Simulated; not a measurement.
CH6InSi2 (charge +1)

The calculation's input:

```
crystal:
  periodic: [false, false, false]
  atoms:
    - {symbol: C, position_ang: [-0.296036, -1.351788, 0.867905]}
    - {symbol: In, position_ang: [1.010537, -1.146223, -1.615047]}
    - {symbol: Si, position_ang: [0.657518, -2.217511, 2.034143]}
    - {symbol: Si, position_ang: [-0.503431, 0.512432, 0.827980]}
    - {symbol: H, position_ang: [-0.104256, 0.950288, -0.573267]}
    - {symbol: H, position_ang: [-1.091150, -1.951685, 0.396426]}
    - {symbol: H, position_ang: [0.573189, -3.686452, 2.188390]}
    - {symbol: H, position_ang: [1.679555, -1.522763, 2.846787]}
    - {symbol: H, position_ang: [-1.912206, 0.925966, 1.033669]}
    - {symbol: H, position_ang: [0.455539, 1.149981, 1.764530]}
basis:
  gaussian:
    orbitals: def2-TZVPD
total_charge: 1
hamiltonian:
  xc: {name: PBE0}
output:
  forces: true
  orbitals: {seedname: orbitals}
```

Launched as:

```sh
dft run input.yaml --threads 2 --pin off --max-ram 4350MiB --events-out events.jsonl --progress --plain --runs-dir runs
```

Geometry: B3LYP-D3(BJ)/def2-SVP; core potentials replace the inner electrons of In.

Theory: isolated molecule in a Gaussian basis; Kohn-Sham density functional theory, functional PBE0.

What will maps of the electron density and electron localisation function show?

Answer. C–Si (1.74 Å): ρ is about 1.1 e/Å³ halfway; the ELF peaks at about 0.90 between the atoms, as expected for localised, covalent bonding.
C–H (1.10 Å): ρ is about 1.9 e/Å³ halfway; the ELF climbs to about 1 towards the hydrogen, as it does in any bond to H (a covalent bond by its length).
C–Si (1.88 Å): the density is about 0.91 e/Å³ at the midpoint; the ELF peaks at about 0.95 between the atoms, as expected for localised, covalent bonding.
Si–H (1.48 Å): the density is about 0.85 e/Å³ at the midpoint; the ELF climbs to about 1 towards the hydrogen.

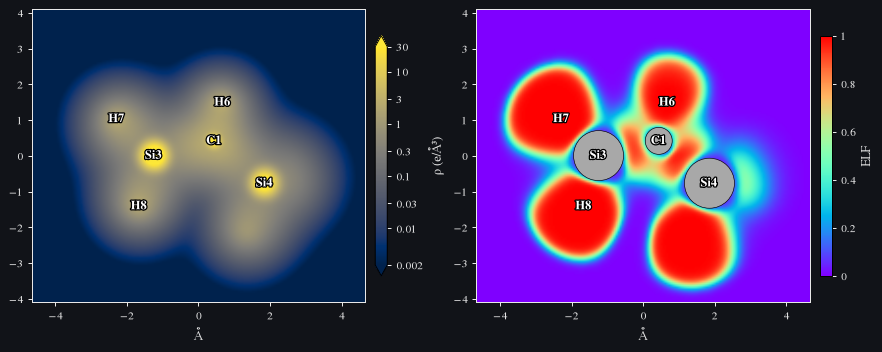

Computed electron density and electron localisation function on the plane of atoms H7, Si3 and H8, in this order. Grey discs cover the atomic cores in the ELF map. 

Cost: the run behind this (10 atoms in its input) took 12 s (wall time) on 2 threads of Intel Xeon Platinum 8259CL (Skylake/Cascade Lake). The host was shared, so the time is rough. The program was a development build.
